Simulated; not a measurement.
## Electronic structure of AlBrH₆N₂O in real space

```xyz
11

Al   -0.2284    0.6093    0.0689
N    -0.1137    0.0611    2.0283
H    -0.8568   -0.6007    2.2918
H     0.8036   -0.3850    2.1796
O     1.3902    0.0354   -0.2602
H     1.7937    0.2231   -1.1221
N    -1.6720   -0.2275   -0.6199
H    -2.4877    0.2972   -0.9463
H    -1.5932   -1.0894   -1.1665
Br   -0.5605    2.9025    0.3660
H    -0.1796    0.8890    2.6381
```

Computed with an electronic-structure code, RKS PBE/def2-SVP.

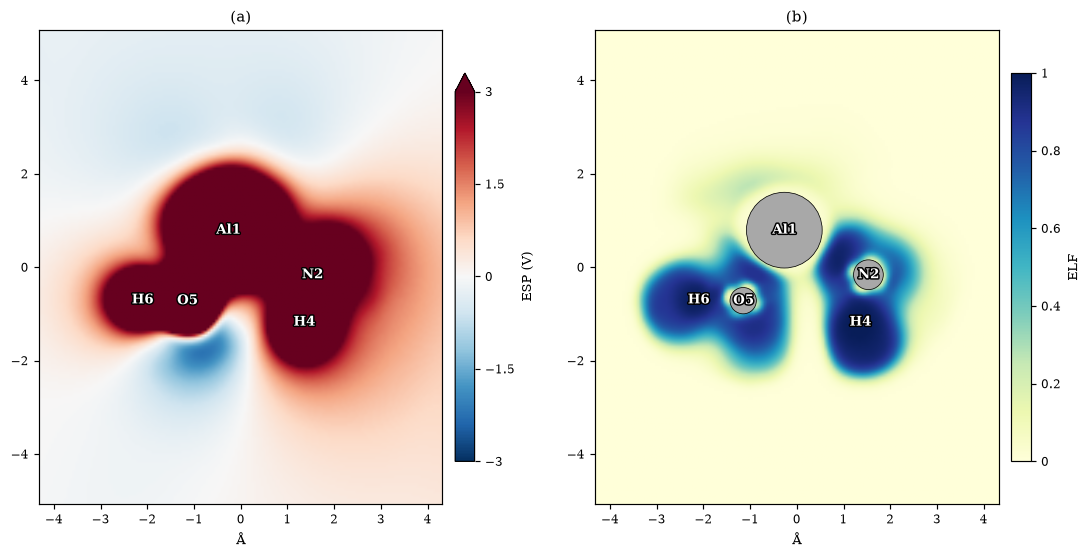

Figure 1. (a) electrostatic potential; (b) ELF on the plane of atoms Al1, N2 and H4. Grey discs cover the atomic cores in the ELF map.

### Describe what can be read from this map.

- The plane passes through Al, N, H and O nuclei.
- Al–O (1.75 Å): the ELF peaks at about 0.90 in the valence shell of O, 0.7 Å from its nucleus, and is about 0.40 at the midpoint.
- O–H (0.97 Å): the ELF climbs to about 1 towards the hydrogen, as it does in any bond to H; an ordinary covalent bond to hydrogen.
- Al–N (2.04 Å): the ELF peaks at about 0.95 in the valence shell of N, 0.7 Å from its nucleus, and is about 0.75 at the midpoint.
- N–H (1.03 Å): the ELF climbs to about 1 towards the hydrogen (a covalent bond by its length).
- The ELF also peaks beside O5, away from the bonds: lone-pair regions.
- In this plane, outside the dense part of the molecule, the potential is most negative (−2.2 V) near O5.

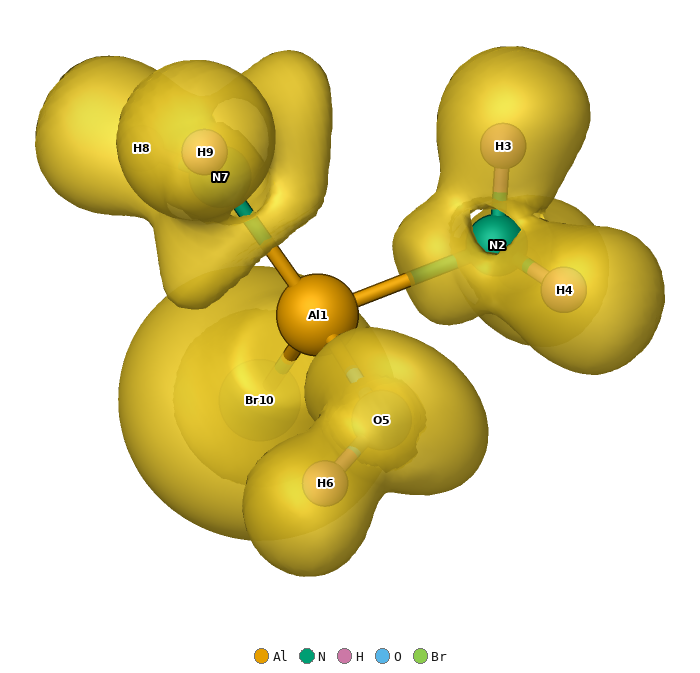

Figure 2. Isosurface of the electron localisation function at 0.75 (yellow), seen at a tilt. Only the valence region is drawn (cores and ρ < 0.01 e/Å³ removed).

### What do the ELF domains correspond to?

The surface consists of one region on Br in which the atom's valence shell and bonds are merged, two joined regions spread over several atoms (H, N), in which their bonds and any lone pairs are merged and one joined region spread over several atoms (H, O), in which their bonds and any lone pairs are merged. Profiles from the grid: Al–N (1.81 Å): the ELF peaks at about 0.90 in the valence shell of N, 0.7 Å from its nucleus, and is about 0.60 at the midpoint.

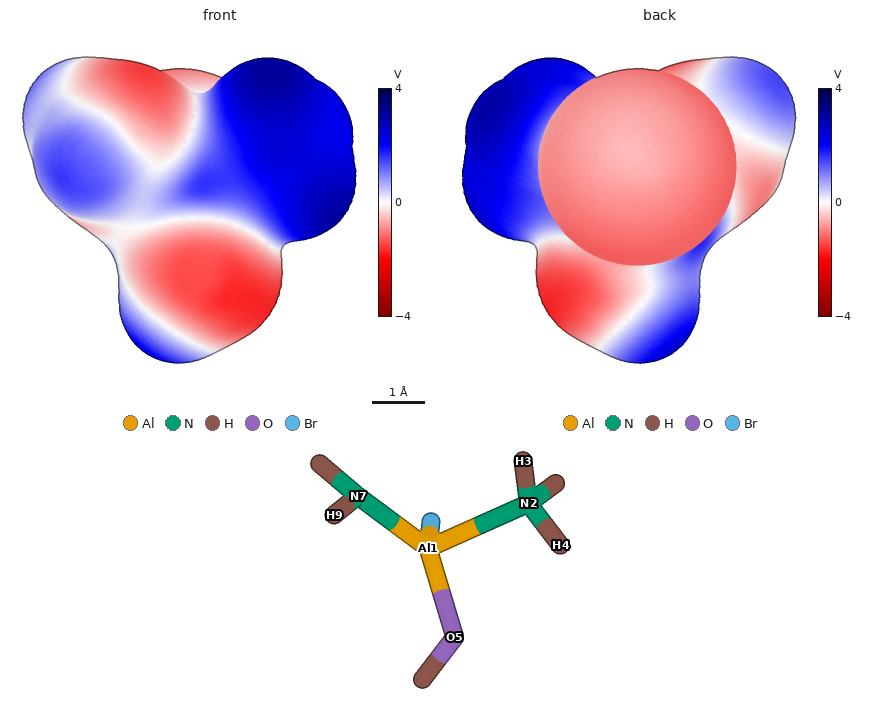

Figure 3. The electrostatic potential painted on the density surface at 0.004 e/bohr³, seen from the front and from behind; the colour scale runs from red (negative) to blue (positive). The bare structure is drawn below in the same view.

### Where is the surface potential most negative and most positive?

The most negative region (about −1.7 V) lies over O5, the most positive (about +3.0 V) over H3, H4 and H11. O5 is a likely acceptor of a hydrogen bond.

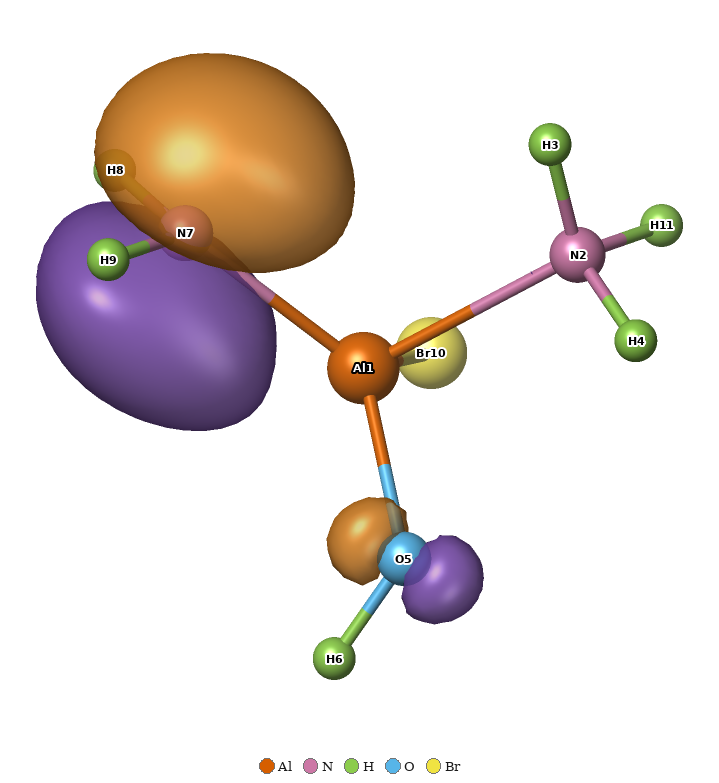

Figure 4. The HOMO at ±0.15 Å⁻³ᐟ² (orange and purple are the two phases), seen at a tilt.

### Describe this orbital and give its energy.

By Hirshfeld shares it lies mainly on N7 (about 70 %); largely a lone pair of N7. Its energy is −4.97 eV.

Time and hardware: a run of the PBE/def2-SVP relaxation behind this (11 atoms in its input) took 29 s of wall time on 4 threads of Arm Neoverse V1, with a peak memory of 0.18 GiB. Command: `dft run input.yaml --threads 4 --pin off --max-ram 5120MiB --backend cpu --events-out ev --progress --plain --runs-dir out`. The host was shared, so the time is rough. The program was a development build.
